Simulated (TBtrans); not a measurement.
# Transmission: bicyclooctanedithiol between two carbon chains

The transmission of bicyclooctanedithiol between two carbon chains, at zero bias (PBE in SIESTA and TBtrans, DZP basis). The scale is logarithmic. Both spins are treated alike.

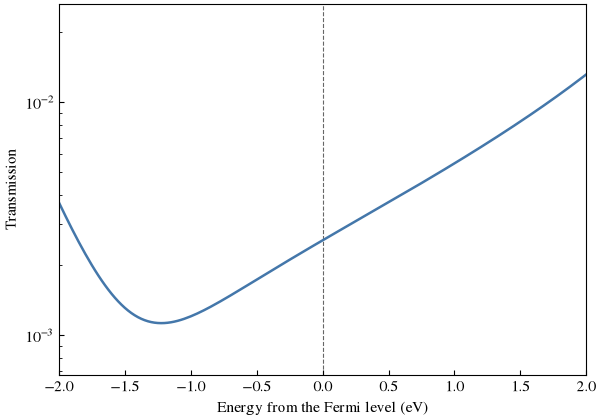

At the Fermi level the lead offers two channels for each spin, of which 0.00256 gets through. That makes a conductance of 0.00256 G₀ (G₀ = 2e²/h). Over the window the transmission spans 1.1 powers of ten, from 0.0011 at −1.2 eV to 0.013 at 2.0 eV. Semilocal functionals put molecular levels too close to the Fermi level, which as a rule makes such conductances too large.

Values given without a source come from calculations.

The run (TBtrans, transmission, PBE, H6C12S, 38 atoms, k-mesh 1×1×2, basis DZP, transverse mesh 1×1) took 5.5 s on 2 MPI ranks of Intel Xeon 6975P-C (Granite Rapids), shared host. The earlier runs whose files it reads are not counted.
